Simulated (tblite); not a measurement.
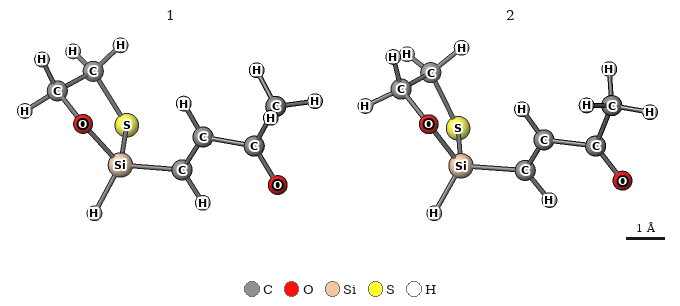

Two geometries of C6H10O2SSi, drawn at one scale. One is the start of a relaxation, the other its converged end. Style: ball-and-stick. Shown at a tilt.

All numbers below come from tblite 0.8.0, GFN2-xTB geometry optimisation, gas phase. 

Which of the two is the end point?

Answer. Structure 2 is the relaxed one. The atom that moves furthest after the best rigid fit is an H atom (0.74 Å). By element the largest moves are H 0.74 Å, S 0.28 Å, O 0.21 Å, C 0.17 Å, Si 0.08 Å. Near-neighbour distances that change, for instance: C–Si 1.817 → 1.872 Å, O–Si 1.674 → 1.631 Å, C–O 1.430 → 1.401 Å, C–O 1.233 → 1.209 Å. Among the angles between lasting bonds that change: C–Si–S 109.2° → 114.8°, Si–O–C 113.1° → 117.4°, C–Si–O 112.6° → 108.6°. Among other motions, torsion angles change about C–C by about 40°. The energy falls by 4.96 kcal/mol in 94 geometry steps.

Cost: the GFN2-xTB geometry optimisation behind this (20 atoms in its input) took 1.7 s (wall time) on one thread of Arm Neoverse N1, with a peak memory of 0.18 GiB. The host was shared with other jobs, which can slow a run.
